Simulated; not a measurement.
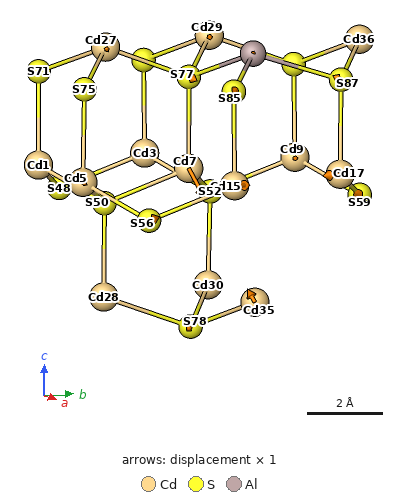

This is a relaxation of a defect cell of composition Cd47S47Al (cell charge −1). The starting structure is drawn; orange arrows show the displacements, at their true length.

The picture is a ball-and-stick view of the atoms within 5.8 Å of the atom that moves most (axes of the cell of the calculation (origin shifted)), seen slightly off an axis.

All numbers below come from an electronic-structure code, DFT, PBEsol, PAW, plane waves. (plane-wave cutoff 420 eV; k-point mesh 1 × 1 × 1; mesh shifted by (0.25, 0.25, 0.25); no spin polarisation; atoms relaxed in a fixed cell; force threshold 0.03 eV/Å; at most 80 steps)

What did the optimiser do to the structure, and how much energy did it gain?

Answer. The atom that moves furthest is a Cd atom (0.96 Å along [2 1 −3]). Largest moves by element: Cd 0.96 Å, S 0.37 Å, Al 0.09 Å. The lattice vectors keep their values. Among the contacts that change: Cd–Cd 4.175 → 2.773 Å, Cd–Cd 4.083 → 2.789 Å, Cd–S 2.457 → 3.138 Å, Al–S 2.568 → 2.287 Å. Bond angles that change, for instance: Cd–S–Cd 108.0° → 129.6°, Cd–S–Cd 108.3° → 128.2°, Cd–S–Cd 110.9° → 94.8°. The energy falls by 2.613 eV per cell of the calculation in 8 geometry steps. The largest force component goes from 1.4 to 0.02 eV/Å.

Limits of the set-up: the cell is charged, on a uniform background, and energies carry no finite-size correction.

The PBEsol relaxation behind this (95 atoms in its input) took 25 s (wall time) on one NVIDIA GB300 GPU, with 8 threads of Arm Neoverse V2. Command: `dft run in.yaml --threads 8 --pin off --max-ram 118750MiB --runs-dir r --events-out ev --progress --plain --backend cuda --devices 0,`. The host was shared, and the program was a development build.
